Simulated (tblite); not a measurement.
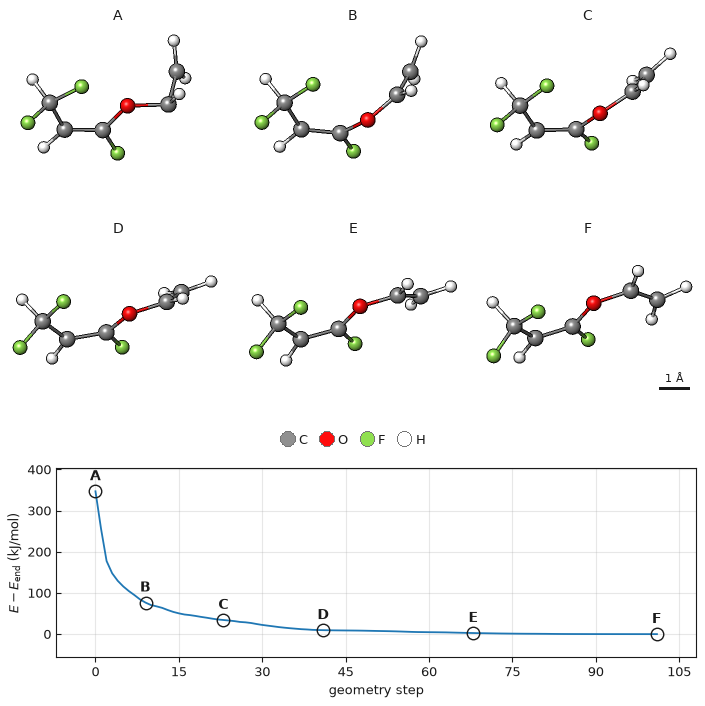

Frames of a relaxation of C₅H₅F₃O (charge +1, multiplicity 2), marked on the history of the run. Style: ball-and-stick. Shown from a free direction.

Theory: GFN2-xTB geometry optimisation, gas phase in tblite. 

> What happens along the run?

The atom that moves furthest after the best rigid fit is an H atom (1.85 Å). By element the largest moves are H 1.85 Å, C 0.95 Å, F 0.94 Å, O 0.55 Å. Some distances before and after: C–C 1.515 → 1.351 Å, C–O 1.389 → 1.302 Å, C–O 1.396 → 1.342 Å, C–C 1.316 → 1.365 Å. Bond angles that change, for instance: C–C–O 105.1° → 129.0°, C–C–H 106.6° → 122.0°, C–C–C 118.5° → 124.8°. The energy falls by 347.0 kJ/mol in 101 geometry steps. From step 0 to 9: the O atom moves most (0.52 Å), energy −270.4 kJ/mol. From step 9 to 23: an H atom moves most (0.67 Å), energy −42.3 kJ/mol. From step 23 to 41: an H atom moves most (0.66 Å), energy −24.7 kJ/mol. From step 41 to 68: an H atom moves most (0.53 Å), energy −6.99 kJ/mol. From step 68 to 101: an H atom moves most (0.56 Å), energy −2.62 kJ/mol.

```json
{"step": "0", "E − E(0), kJ/mol": "0.00"}
{"step": "1", "E − E(0), kJ/mol": "-90.93"}
{"step": "2", "E − E(0), kJ/mol": "-169.48"}
{"step": "3", "E − E(0), kJ/mol": "-199.17"}
{"step": "4", "E − E(0), kJ/mol": "-217.43"}
{"step": "5", "E − E(0), kJ/mol": "-231.15"}
{"step": "6", "E − E(0), kJ/mol": "-242.39"}
{"step": "7", "E − E(0), kJ/mol": "-252.11"}
{"step": "8", "E − E(0), kJ/mol": "-262.57"}
{"step": "9", "E − E(0), kJ/mol": "-270.38"}
{"step": "10", "E − E(0), kJ/mol": "-276.47"}
{"step": "15", "E − E(0), kJ/mol": "-296.54"}
{"step": "20", "E − E(0), kJ/mol": "-307.17"}
{"step": "24", "E − E(0), kJ/mol": "-313.96"}
{"step": "29", "E − E(0), kJ/mol": "-322.50"}
{"step": "34", "E − E(0), kJ/mol": "-331.38"}
{"step": "39", "E − E(0), kJ/mol": "-336.61"}
{"step": "44", "E − E(0), kJ/mol": "-338.00"}
{"step": "48", "E − E(0), kJ/mol": "-338.57"}
{"step": "53", "E − E(0), kJ/mol": "-339.94"}
{"step": "58", "E − E(0), kJ/mol": "-341.97"}
{"step": "63", "E − E(0), kJ/mol": "-342.77"}
{"step": "67", "E − E(0), kJ/mol": "-344.10"}
{"step": "72", "E − E(0), kJ/mol": "-345.29"}
{"step": "77", "E − E(0), kJ/mol": "-346.05"}
{"step": "82", "E − E(0), kJ/mol": "-346.49"}
{"step": "87", "E − E(0), kJ/mol": "-346.82"}
{"step": "91", "E − E(0), kJ/mol": "-346.92"}
{"step": "96", "E − E(0), kJ/mol": "-346.98"}
{"step": "101", "E − E(0), kJ/mol": "-347.00"}
```

Cost: the GFN2-xTB geometry optimisation behind this (14 atoms in its input) took 0.49 s (wall time) on one thread of Arm Neoverse V2, with a peak memory of 0.18 GiB. The host was shared with other jobs, which can slow a run.
